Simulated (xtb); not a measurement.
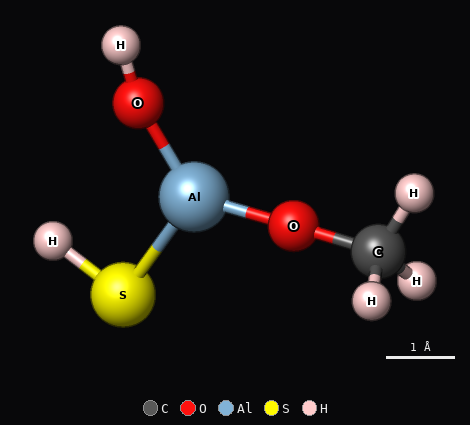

**Figure 1.** The starting structure (ball-and-stick view, seen at a tilt). Sticks mark near contacts. Bond lengths as drawn: Al–O 1.64 Å, Al–S 2.19 Å, C–H 1.09 Å, C–O 1.40 Å, H–O 0.95 Å and H–S 1.33 Å.

**CH₅AlO₂S: molecular dynamics**

CH₅AlO₂S, SMILES C[O][Al]([OH])[SH], computed with GFN2-xTB, GBSA solvent ch2cl2 (xtb 6.7.1).

The dynamics carries a metadynamics bias. The geometry was optimised with GFN2-xTB.

### Input (start.xyz)
```
10

C     -0.68641     0.59048     1.90223
O     -0.22615     0.18941     0.64611
Al     0.31658    -0.26282    -0.83808
O      0.27704    -1.74594    -1.54841
S      1.22897     1.29727    -2.07557
H      0.16052     0.75102     2.57309
H     -1.24952     1.52205     1.81120
H     -1.33593    -0.17905     2.32674
H      0.13528    -2.66376    -1.72674
H      1.46262     0.45024    -3.06767
```

### File xtb.inp
```
$md
   temp=100
   time=0.3
   step=4
   dump=32
   hmass=4
   shake=1
$metadyn
   kpush=0.02
   alp=0.6
$wall
   potential=logfermi
   sphere: 7.9, all
$end
```

Machine: 1 thread of Arm Neoverse V1, 24 GiB of memory available, shared host.

Launch command:
```bash
xtb start.xyz --metadyn 100 --gbsa ch2cl2 --input xtb.inp > run.log
```

### Output
```
* xtb version 6.7.1
   ID    Z sym.   atoms
    1    6 C      1
    2    8 O      2, 4
    3   13 Al     3
    4   16 S      5
    5    1 H      6-10
spherical wallpotential with radius    4.1805004 Å

           -------------------------------------------------
          |                Calculation Setup                |
           -------------------------------------------------

          program call               : xtb start.xyz --metadyn 100 --gbsa ch2cl2 --input xtb.inp
          coordinate file            : start.xyz
          omp threads                :                     1

           -------------------------------------------------
          |                 G F N 2 - x T B                 |
           -------------------------------------------------

      * Hamiltonian:
        H0-scaling (s, p, d)           1.850000    2.230000    2.230000
        zeta-weighting                 0.500000
      * Dispersion:
        s8                             2.700000
        a1                             0.520000
        a2                             5.000000
        s9                             5.000000
      * Repulsion:
        kExp                           1.500000    1.000000
        rExp                           1.000000
      * Coulomb:
        alpha                          2.000000
        third order                    shell-resolved
        anisotropic                    true
        a3                             3.000000
        a5                             4.000000
        cn-shift                       1.200000
        cn-exp                         4.000000
        max-rad                        5.000000

      * Solvation model:               GBSA
        Solvent                        ch2cl2
        Parameter file                 internal GFN2-xTB/GBSA
        Dielectric constant                8.9300E+00
        Reference state                gsolv [1 M gas/solution]
        Free energy shift                  4.4408E-03 Eh       2.7867E+00 kcal/mol
        Temperature                        1.0000E+02 K
        Density                            1.3300E+00 kg/L
        Solvent mass                       8.4930E+01 g/mol
        Interaction kernel             Still
        Born radius scaling (c1)           1.4917E+00
        Born radii integrator          GBOBC
        Born offset                        0.0000E+00 a0       0.0000E+00 AA
        H-bond correction              false
        Ion screening                  false
        Surface tension                    1.0000E-05 Eh       1.5569E+01 dyn/cm
        Grid points                               230 per atom

          ...................................................
          :                      SETUP                      :
          :.................................................:
          :  # basis functions                  37          :
          :  # atomic orbitals                  35          :
          :  # shells                           17          :
          :  # electrons                        30          :
          :  max. iterations                   250          :
          :  Hamiltonian                  GFN2-xTB          :
          :  restarted?                      false          :
          :  GBSA solvation                   true          :
          :  PC potential                    false          :
          :  electronic temp.          300.0000000     K    :
          :  accuracy                    1.0000000          :
          :  -> integral cutoff          0.2500000E+02      :
          :  -> integral neglect         0.1000000E-07      :
          :  -> SCF convergence          0.1000000E-05 Eh   :
          :  -> wf. convergence          0.1000000E-03 e    :
          :  Broyden damping             0.4000000          :
          :  net charge                          0          :
          :  unpaired electrons                  0          :
          ...................................................

 iter      E             dE          RMSdq      gap      omega  full diag
   1    -17.3774509 -0.173775E+02  0.121E+01    4.40       0.0  T
   2    -17.4265706 -0.491197E-01  0.581E+00    3.78       1.0  T
   3    -17.4330828 -0.651223E-02  0.174E+00    3.33       1.0  T
   4    -17.4351336 -0.205071E-02  0.836E-01    3.46       1.0  T
   5    -17.4352189 -0.853401E-04  0.294E-01    3.44       1.0  T
   6    -17.4353569 -0.138021E-03  0.183E-01    3.50       1.0  T
   7    -17.4353524  0.450472E-05  0.714E-02    3.46       1.0  T
   8    -17.4353783 -0.259331E-04  0.149E-02    3.48       2.1  T
   9    -17.4353785 -0.108218E-06  0.107E-02    3.48       2.9  T
  10    -17.4353785 -0.532265E-07  0.587E-03    3.48       5.4  T
  11    -17.4353785  0.923011E-08  0.273E-03    3.48      11.6  T
  12    -17.4353785 -0.414349E-07  0.147E-03    3.48      21.6  T
  13    -17.4353786 -0.161639E-07  0.258E-04    3.48     122.8  T
  14    -17.4353786  0.742162E-11  0.898E-05    3.48     352.3  T

   *** convergence criteria satisfied after 14 iterations ***

         #    Occupation            Energy/Eh            Energy/eV
      -------------------------------------------------------------
         1        2.0000           -0.7137336             -19.4217
       ...           ...                  ...                  ...
         9        2.0000           -0.5000520             -13.6071
        10        2.0000           -0.4838200             -13.1654
        11        2.0000           -0.4790828             -13.0365
        12        2.0000           -0.4364251             -11.8757
        13        2.0000           -0.4357486             -11.8573
        14        2.0000           -0.4290993             -11.6764
        15        2.0000           -0.3973276             -10.8118 (HOMO)
        16                         -0.2693075              -7.3282 (LUMO)
        17                         -0.1576505              -4.2899
        18                         -0.1261472              -3.4326
        19                         -0.0671009              -1.8259
        20                         -0.0364200              -0.9910
       ...                                ...                  ...
        35                          1.1155216              30.3549
      -------------------------------------------------------------
                  HL-Gap            0.1280201 Eh            3.4836 eV
             Fermi-level           -0.3333176 Eh           -9.0700 eV

 SCC (total)                   0 d,  0 h,  0 min,  0.007 sec
 SCC setup                      ...        0 min,  0.000 sec (  3.011%)
 Dispersion                     ...        0 min,  0.000 sec (  0.569%)
 classical contributions        ...        0 min,  0.000 sec (  0.122%)
 integral evaluation            ...        0 min,  0.001 sec ( 12.129%)
 iterations                     ...        0 min,  0.004 sec ( 60.752%)
 molecular gradient             ...        0 min,  0.002 sec ( 22.357%)
 printout                       ...        0 min,  0.000 sec (  0.839%)

         :::::::::::::::::::::::::::::::::::::::::::::::::::::
         ::                     SUMMARY                     ::
         :::::::::::::::::::::::::::::::::::::::::::::::::::::
         :: total energy             -17.302442934406 Eh    ::
         :: w/o Gsasa/hb/shift       -17.293853030637 Eh    ::
         :: gradient norm              0.006779117373 Eh/a0 ::
         :: HOMO-LUMO gap              3.483603450971 eV    ::
         ::.................................................::
         :: SCC energy               -17.435370248854 Eh    ::
         :: -> isotropic ES            0.091898368374 Eh    ::
         :: -> anisotropic ES          0.001619189899 Eh    ::
         :: -> anisotropic XC         -0.000755138632 Eh    ::
         :: -> dispersion             -0.004883886686 Eh    ::
         :: -> Gsolv                  -0.013425879765 Eh    ::
         ::    -> Gelec               -0.004835975996 Eh    ::
         ::    -> Gsasa               -0.013030732942 Eh    ::
         ::    -> Ghb                  0.000000000000 Eh    ::
         ::    -> Gshift               0.004440829173 Eh    ::
         :: repulsion energy           0.132927115729 Eh    ::
         :: add. restraining           0.000000198720 Eh    ::
         :: total charge              -0.000000000000 e     ::
         :::::::::::::::::::::::::::::::::::::::::::::::::::::

           -------------------------------------------------
          |                Property Printout                |
           -------------------------------------------------

    * Orbital Energies and Occupations

         #    Occupation            Energy/Eh            Energy/eV
      -------------------------------------------------------------
         1        2.0000           -0.7137336             -19.4217
       ...           ...                  ...                  ...
         3        2.0000           -0.6859588             -18.6659
         4        2.0000           -0.6276500             -17.0792
         5        2.0000           -0.5844997             -15.9050
         6        2.0000           -0.5423952             -14.7593
         7        2.0000           -0.5361926             -14.5905
         8        2.0000           -0.5357942             -14.5797
         9        2.0000           -0.5000520             -13.6071
        10        2.0000           -0.4838200             -13.1654
        11        2.0000           -0.4790828             -13.0365
        12        2.0000           -0.4364251             -11.8757
        13        2.0000           -0.4357486             -11.8573
        14        2.0000           -0.4290993             -11.6764
        15        2.0000           -0.3973276             -10.8118 (HOMO)
        16                         -0.2693075              -7.3282 (LUMO)
        17                         -0.1576505              -4.2899
        18                         -0.1261472              -3.4326
        19                         -0.0671009              -1.8259
        20                         -0.0364200              -0.9910
        21                         -0.0290421              -0.7903
        22                         -0.0247875              -0.6745
        23                          0.0171882               0.4677
        24                          0.0666704               1.8142
        25                          0.0677069               1.8424
        26                          0.0961078               2.6152
       ...                                ...                  ...
        35                          1.1155216              30.3549
      -------------------------------------------------------------
                  HL-Gap            0.1280201 Eh            3.4836 eV
             Fermi-level           -0.3333176 Eh           -9.0700 eV

     #   Z          covCN         q      C6AA      α(0)
     1   6          3.634     0.044    20.213     6.470
     2   8          1.586    -0.368    20.287     6.078
     3  13          2.321     0.410   106.006    21.982
     4   8          1.542    -0.486    22.680     6.425
     5  16          1.763    -0.290   153.588    20.860
     6   1          0.924     0.051     2.302     2.373
     7   1          0.924     0.052     2.295     2.369
     8   1          0.924     0.049     2.327     2.386
     9   1          0.807     0.334     0.626     1.243
    10   1          0.923     0.204     1.079     1.625

 Mol. C6AA /au·bohr⁶  :       1782.433829
 Mol. C8AA /au·bohr⁸  :      73578.538367
 Mol. α(0) /au        :         71.809917

Wiberg/Mayer (AO) data.
largest (>0.10) Wiberg bond orders for each atom

 ---------------------------------------------------------------------------
     #   Z sym  total        # sym  WBO       # sym  WBO       # sym  WBO
 ---------------------------------------------------------------------------
     1   6      3.938 --     8      0.980     7      0.980     6      0.980
                             2      0.959
     2   8      2.369 --     3      1.311     1      0.959
     3  13      3.963 --     4      1.348     2      1.311     5      1.185
     4   8      2.275 --     3      1.348     9      0.845
     5  16      2.216 --     3      1.185    10      0.907
     6   1      0.997 --     1      0.980
     7   1      0.997 --     1      0.980
     8   1      0.997 --     1      0.980
     9   1      0.888 --     4      0.845
    10   1      0.958 --     5      0.907
 ---------------------------------------------------------------------------

Topologies differ in total number of bonds
Writing topology from bond orders to xtbtopo.mol

molecular dipole:
                 x           y           z       tot (Debye)
 q only:       -0.166      -0.696      -0.006
   full:       -0.355      -1.122       0.197       3.032
molecular quadrupole (traceless):
                xx          xy          yy          xz          yz          zz
 q only:       -3.274      -1.773      -0.903      -2.177       5.569       4.177
  q+dip:       -2.984      -3.270       0.199      -0.130       8.721       2.785
   full:       -1.944      -3.719      -0.943       0.347       8.399       2.887

           -------------------------------------------------
          | TOTAL ENERGY              -17.302442934406 Eh   |
          | GRADIENT NORM               0.006779117373 Eh/α |
          | HOMO-LUMO GAP               3.483603450971 eV   |
           -------------------------------------------------
           -------------------------------------------------
          |                  Meta Dynamics                  |
           -------------------------------------------------
 trajectories on xtb.trj or xtb.trj.<n>

 MD time /ps        :    0.30
 dt /fs             :    4.00
 SCC accuracy       :    2.00
 temperature /K     :  100.00
 max steps          :    75
 block length (av.) :  1250
 dumpstep(trj) /fs  :   32.00     8
 dumpstep(coords)/fs: 1000.00   250
 H atoms mass (amu) :     4
 # deg. of freedom  :    25
 SHAKE on. # bonds  :           5  all: F
 Berendsen THERMOSTAT on
 --- metadynamics parameter ---
 kpush  :    0.020
 alpha  :    0.600
 update :     100
         time (ps)    <Epot>      Ekin   <T>   T     Etot
      0    0.00      0.00000   0.0099    0.    0.   -17.29225
 average properties
 Epot               :  -17.068652787028260
 Epot (accurate SCC):  -17.295703714030452
 Ekin               :   6.5802132042447102E-003
 Etot               :  -17.062072573824015
 T                  :   166.22951570423666
 normal exit of md()

------------------------------------------------------------------------
------------------------------------------------------------------------
 total:
 *  cpu-time:     0 d,  0 h,  0 min,  0.387 sec
 * ratio c/w:     1.000 speedup
 SCF:
 *  cpu-time:     0 d,  0 h,  0 min,  0.007 sec
 * ratio c/w:     1.000 speedup
 MD:
 *  cpu-time:     0 d,  0 h,  0 min,  0.373 sec
 * ratio c/w:     1.000 speedup
```

### Standard error
```
normal termination of xtb
```

### Trajectory as extended XYZ (Å, eV, eV/Å), 10 frames, from step=0 to step=9
```
10
Properties=species:S:1:pos:R:3 step=0 time_fs=0.0 energy=-470.81529
C    -0.6864    0.5905    1.9022
O    -0.2261    0.1894    0.6461
Al    0.3166   -0.2628   -0.8381
O     0.2770   -1.7459   -1.5484
S     1.2290    1.2973   -2.0756
H     0.1605    0.7510    2.5731
H    -1.2495    1.5220    1.8112
H    -1.3359   -0.1790    2.3267
H     0.1353   -2.6638   -1.7267
H     1.4626    0.4502   -3.0677
10
Properties=species:S:1:pos:R:3 step=1 time_fs=32.0 energy=-470.68030
C    -0.6905    0.5794    1.9194
O    -0.2472    0.2226    0.6283
Al    0.3425   -0.2607   -0.8335
O     0.2809   -1.7701   -1.4590
S     1.2390    1.3093   -2.1139
H     0.1351    0.5798    2.6346
H    -1.1298    1.5784    1.8739
H    -1.4044   -0.1978    2.2032
H     0.0982   -2.5941   -1.8856
H     1.3188    0.3261   -2.9989
10
Properties=species:S:1:pos:R:3 step=2 time_fs=64.0 energy=-470.60393
C    -0.7376    0.5442    1.9482
O    -0.1940    0.2742    0.6439
Al    0.3582   -0.2344   -0.8396
O     0.2615   -1.7564   -1.4133
S     1.2201    1.2548   -2.1312
H     0.0976    0.3822    2.6334
H    -1.0803    1.5813    1.9522
H    -1.5648   -0.1202    2.2098
H     0.2250   -2.5658   -1.9009
H     1.3924    0.5188   -3.2197
10
Properties=species:S:1:pos:R:3 step=3 time_fs=96.0 energy=-470.57761
C    -0.7218    0.5305    1.9475
O    -0.1588    0.2988    0.6618
Al    0.3174   -0.2631   -0.8084
O     0.2394   -1.7783   -1.4147
S     1.2353    1.3043   -2.1731
H    -0.0033    0.2313    2.7140
H    -0.9463    1.5966    2.0253
H    -1.6465   -0.0506    1.9869
H     0.3724   -2.6403   -1.7801
H     1.3470    0.4866   -3.2100
10
Properties=species:S:1:pos:R:3 step=4 time_fs=128.0 energy=-470.55670
C    -0.7079    0.5131    1.8993
O    -0.1340    0.3032    0.6327
Al    0.3501   -0.2113   -0.8707
O     0.2783   -1.7623   -1.4006
S     1.1903    1.2843   -2.1281
H    -0.1546    0.0207    2.7020
H    -0.7373    1.5824    2.1203
H    -1.7282    0.1228    1.8679
H     0.3717   -2.6790   -1.6135
H     1.2154    0.3582   -3.0758
10
Properties=species:S:1:pos:R:3 step=5 time_fs=160.0 energy=-470.58834
C    -0.7382    0.5195    1.8776
O    -0.1612    0.3008    0.6486
Al    0.3605   -0.2458   -0.8076
O     0.3780   -1.7867   -1.4069
S     1.1725    1.3159   -2.1735
H    -0.3507   -0.2545    2.5439
H    -0.4434    1.5149    2.2174
H    -1.8293    0.4600    1.8885
H     0.2536   -2.7205   -1.4893
H     1.2104    0.4721   -3.1947
10
Properties=species:S:1:pos:R:3 step=6 time_fs=192.0 energy=-470.64791
C    -0.7315    0.5373    1.9213
O    -0.2364    0.2724    0.6362
Al    0.4040   -0.2419   -0.8251
O     0.4694   -1.8118   -1.3933
S     1.1249    1.3060   -2.1922
H    -0.7822   -0.3673    2.5314
H    -0.1222    1.2593    2.4696
H    -1.7478    0.9284    1.8296
H     0.2687   -2.7354   -1.4235
H     1.2272    0.6005   -3.3094
10
Properties=species:S:1:pos:R:3 step=7 time_fs=224.0 energy=-470.73253
C    -0.7149    0.5380    1.8788
O    -0.2281    0.2059    0.6092
Al    0.3856   -0.2268   -0.8215
O     0.5272   -1.7835   -1.3428
S     1.0660    1.3221   -2.1824
H    -1.2769   -0.2900    2.3166
H     0.1150    0.7991    2.5394
H    -1.3944    1.3836    1.7462
H     0.5147   -2.7270   -1.4069
H     1.1667    0.4397   -3.1661
10
Properties=species:S:1:pos:R:3 step=8 time_fs=256.0 energy=-470.71521
C    -0.7327    0.6059    1.8960
O    -0.2286    0.1488    0.6441
Al    0.3616   -0.2698   -0.8285
O     0.6007   -1.8135   -1.3484
S     1.0122    1.3576   -2.2105
H    -1.6871    0.1032    2.0678
H     0.0147    0.3156    2.6378
H    -0.8506    1.6904    1.9612
H     0.8056   -2.7311   -1.4506
H     1.1972    0.3779   -3.0837
10
Properties=species:S:1:pos:R:3 step=9 time_fs=288.0 energy=-470.72571
C    -0.7247    0.6310    1.9150
O    -0.2467    0.1599    0.6536
Al    0.3680   -0.2824   -0.8173
O     0.7067   -1.7774   -1.3602
S     0.9190    1.2881   -2.1990
H    -1.8161    0.6733    1.9012
H    -0.4265   -0.0539    2.7120
H    -0.2557    1.6063    2.0668
H     0.9439   -2.6763   -1.5334
H     1.3637    0.5839   -3.2299
```

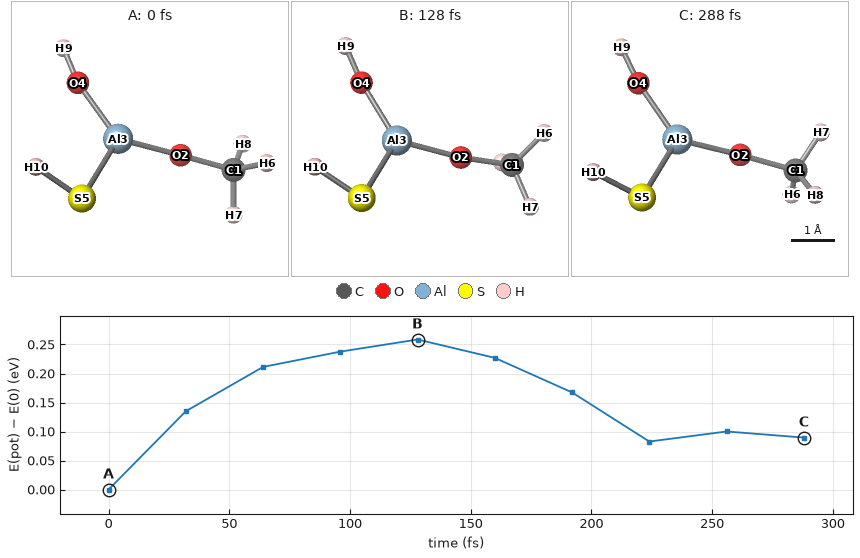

**Figure 2.** Frames of the molecular dynamics (ball-and-stick, seen at a tilt) above the curves, on which the letters mark them. The trajectory kept here has 10 frames over 288 fs. The potential energy ends 0.090 eV above its first value. After an unweighted best fit of the last frame on the first, the root-mean-square displacement is 1.12 Å, and H8 has moved furthest (2.08 Å).

### Key numbers

- outcome: finished
- trajectory: 10 frames kept, 288 fs
- electrons treated: 30
- potential energy (a single point apart from the frames shown): −17.302443 hartree
- dispersion energy (a single point apart from the frames shown): −0.004884 hartree
- solvation energy (a single point apart from the frames shown): −0.013426 hartree
- basis functions (a single point apart from the frames shown): 37
- peak memory: 0.075 GiB

### Remarks

So short a trajectory is not equilibrated.
